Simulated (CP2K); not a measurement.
# AlNH2ClF (SMILES [NH2][Al]([F])[Cl]) at PM3

Aim: the energy change on altering one bond length of AlNH2ClF at PM3, from 2 runs. 

The calculation is run with CP2K 2026.2.

1 further run of the same task is left out (set aside as unsound or not needed).

**1. Starting point**

AlNH2ClF has 6 atoms, charge 0, and is taken as a singlet. SMILES: `[NH2][Al]([F])[Cl]`. Geometry: relaxed at PBE0-D4/def2-TZVP.

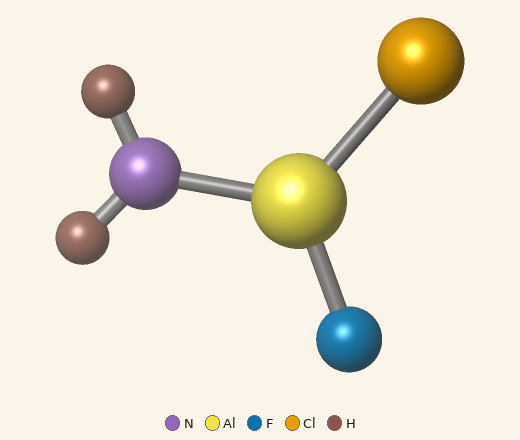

The structure, seen from a chosen angle (nitrogen purple, aluminium yellow, fluorine blue, chlorine amber, hydrogen brown).

**2. The energy at PM3**

molecule.xyz

```xyz
6

N     -0.112300     0.982600    -0.025800
Al     0.152500    -0.739100     0.092300
F      1.041800    -1.345500     1.331100
Cl    -0.641100    -2.049400    -1.313600
H      0.246300     1.661500     0.624800
H     -0.645100     1.426000    -0.754900
```

qs.inp

```
&GLOBAL
  PROJECT_NAME qs
  RUN_TYPE ENERGY
  PRINT_LEVEL MEDIUM
&END GLOBAL

&FORCE_EVAL
  METHOD QUICKSTEP
  &DFT
    CHARGE 0
    MULTIPLICITY 1
    &QS
      METHOD PM3
      EPS_DEFAULT 1.0E-10
      &SE
        &COULOMB
          CUTOFF [angstrom] 50
          RC_RANGE [angstrom] 0
        &END COULOMB
        &EXCHANGE
          CUTOFF [angstrom] 50
          RC_RANGE [angstrom] 0
        &END EXCHANGE
      &END SE
    &END QS
    &POISSON
      PERIODIC NONE
      POISSON_SOLVER ANALYTIC
    &END POISSON
    &SCF
      SCF_GUESS ATOMIC
      EPS_SCF 1.0E-06
      MAX_SCF 40
      &OT ON
        MINIMIZER DIIS
        PRECONDITIONER FULL_ALL
      &END OT
      &OUTER_SCF
        EPS_SCF 1.0E-06
        MAX_SCF 5
      &END OUTER_SCF
    &END SCF
    &PRINT
      &MOMENTS
        PERIODIC F
        REFERENCE COM
        MAX_MOMENT 1
      &END MOMENTS
      &MO_CUBES
        NLUMO 5
        NHOMO -1
        WRITE_CUBE F
      &END MO_CUBES
      &HIRSHFELD OFF
      &END HIRSHFELD
    &END PRINT
  &END DFT
  &SUBSYS
    &CELL
      ABC [angstrom] 11.7 13.7 12.6
      PERIODIC NONE
    &END CELL
    &TOPOLOGY
      COORD_FILE_NAME molecule.xyz
      COORD_FILE_FORMAT XYZ
      &CENTER_COORDINATES
      &END CENTER_COORDINATES
    &END TOPOLOGY
  &END SUBSYS
&END FORCE_EVAL
```

The run is started by

```
$ OMP_NUM_THREADS=1 cp2k.psmp qs.inp > qs.out
```

The log of the run:

```text
CP2K| version string:                                       CP2K version 2026.2
[...]
 GLOBAL| Method name                                                        CP2K
[...]
 GLOBAL| Run type                                                         ENERGY
[...]
                             - Atoms:                                          6
[...]
                             - Spherical basis functions:                     18
[...]
 Number of electrons:                                                         24
[...]
     1 OT DIIS     0.15E+00    0.0     0.32048109       -34.1182437998 -3.41E+01
[...]
    25 OT DIIS     0.15E+00    0.0     0.00000100       -36.9424370881 -1.09E-10
  *** SCF run converged in    25 steps ***
  Core-core repulsion energy [eV]:                           1084.39190326657695
  Core Hamiltonian energy [eV]:                             -1646.11576234459017
  Two-electron integral energy [eV]:                         -887.06195424444286
  Electronic energy [eV]:                                   -2089.64673946681160
  Total energy [eV]:                                        -1005.25483620023465
  Atomic reference energy [eV]:                               998.27943917032155
  Heat of formation [kcal/mol]:                              -160.85648959942736
[...]
 SE_DIPOLE| Moment [Debye]         -0.03527685      -4.37950631      -0.76464798
 SE_DIPOLE| Derivative [a.u.]       0.00000000       0.00000000       0.00000000
 *** WARNING in qs_scf_post_se.F:140 :: Printing of MO cube files not ***
 *** implemented for Semi-Empirical method.                           ***
 ENERGY| Total FORCE_EVAL ( QS ) energy [hartree]            -36.942437088072943
[...]
```

It took 0.36 s on 1 thread of Arm Neoverse V2, shared host.

**3. The distorted shape, same level**

molecule.xyz

```xyz
6

N     -0.291616     0.643119    -0.351130
Al    -0.026816    -1.078581    -0.233030
F      0.862484    -1.684981     1.005770
Cl    -0.820416    -2.388881    -1.638930
H      0.246300     1.661500     0.624800
H     -0.824416     1.086519    -1.080230
```

mol.inp

```
&GLOBAL
 PROJECT mol
 RUN_TYPE ENERGY
 PRINT_LEVEL MEDIUM
&END GLOBAL

&FORCE_EVAL
 METHOD QS
 &DFT
  CHARGE 0
  MULTIPLICITY 1
  &QS
   METHOD PM3
   EPS_DEFAULT 1.0E-10
   &SE
    &COULOMB
     CUTOFF [angstrom] 50
     RC_RANGE [angstrom] 0
    &END COULOMB
    &EXCHANGE
     CUTOFF [angstrom] 50
     RC_RANGE [angstrom] 0
    &END EXCHANGE
   &END SE
  &END QS
  &POISSON
   PERIODIC NONE
   POISSON_SOLVER ANALYTIC
  &END POISSON
  &SCF
   SCF_GUESS ATOMIC
   EPS_SCF 1.0E-06
   MAX_SCF 40
   &OT ON
    MINIMIZER DIIS
    PRECONDITIONER FULL_ALL
   &END OT
   &OUTER_SCF
    EPS_SCF 1.0E-06
    MAX_SCF 5
   &END OUTER_SCF
  &END SCF
  &PRINT
   &MOMENTS
    PERIODIC F
    REFERENCE COM
    MAX_MOMENT 1
   &END MOMENTS
   &MO_CUBES
    NLUMO 5
    NHOMO -1
    WRITE_CUBE F
   &END MO_CUBES
   &HIRSHFELD OFF
   &END HIRSHFELD
  &END PRINT
 &END DFT
 &SUBSYS
  &CELL
   ABC [angstrom] 11.7 14.1 12.6
   PERIODIC NONE
  &END CELL
  &TOPOLOGY
   COORD_FILE_NAME molecule.xyz
   COORD_FILE_FORMAT XYZ
   &CENTER_COORDINATES
   &END CENTER_COORDINATES
  &END TOPOLOGY
 &END SUBSYS
&END FORCE_EVAL
```

The run is started by

```
$ OMP_NUM_THREADS=1 cp2k.psmp -i mol.inp -o mol.out
```

The log of the run:

```text
CP2K| version string:                                       CP2K version 2026.2
[...]
 GLOBAL| Method name                                                        CP2K
[...]
 GLOBAL| Run type                                                         ENERGY
[...]
                             - Atoms:                                          6
[...]
                             - Spherical basis functions:                     18
[...]
 Number of electrons:                                                         24
[...]
     1 OT DIIS     0.15E+00    0.0     0.31658987       -34.2143004325 -3.42E+01
[...]
    26 OT DIIS     0.15E+00    0.0     0.00000081       -36.8587474312 -6.64E-11
  *** SCF run converged in    26 steps ***
  Core-core repulsion energy [eV]:                           1064.00271168926497
  Core Hamiltonian energy [eV]:                             -1643.27569240064850
  Two-electron integral energy [eV]:                         -847.40908822221627
  Electronic energy [eV]:                                   -2066.98023651175663
  Total energy [eV]:                                        -1002.97752482249177
  Atomic reference energy [eV]:                               998.27943917032155
  Heat of formation [kcal/mol]:                              -108.34043748402233
[...]
 SE_DIPOLE| Moment [Debye]         -0.11026237      -4.50207815      -0.89769461
 SE_DIPOLE| Derivative [a.u.]       0.00000000       0.00000000       0.00000000
 *** WARNING in qs_scf_post_se.F:140 :: Printing of MO cube files not ***
 *** implemented for Semi-Empirical method.                           ***
 ENERGY| Total FORCE_EVAL ( QS ) energy [hartree]            -36.858747431209196
[...]
```

It took 0.36 s on 1 thread of Arm Neoverse V2, shared host.

**4. What came out**

Level: PM3.

| quantity | value |
| --- | --- |
| first shape: total energy | -36.94244 Eh |
| first shape: dipole moment | 4.45 D |
| first shape: heat of formation | -160.9 kcal/mol |
| distorted shape: total energy | -36.85875 Eh |
| distorted shape: dipole moment | 4.59 D |
| distorted shape: heat of formation | -108.3 kcal/mol |
| energy change with the N1–H5 bond stretched from 1.006 to 1.510 Å | 2.277 eV |

With the N1–H5 bond stretched from 1.006 to 1.510 Å the energy rises by 2.28 eV (220 kJ/mol). The first shape isn't relaxed at this level, so the change isn't measured from a minimum.
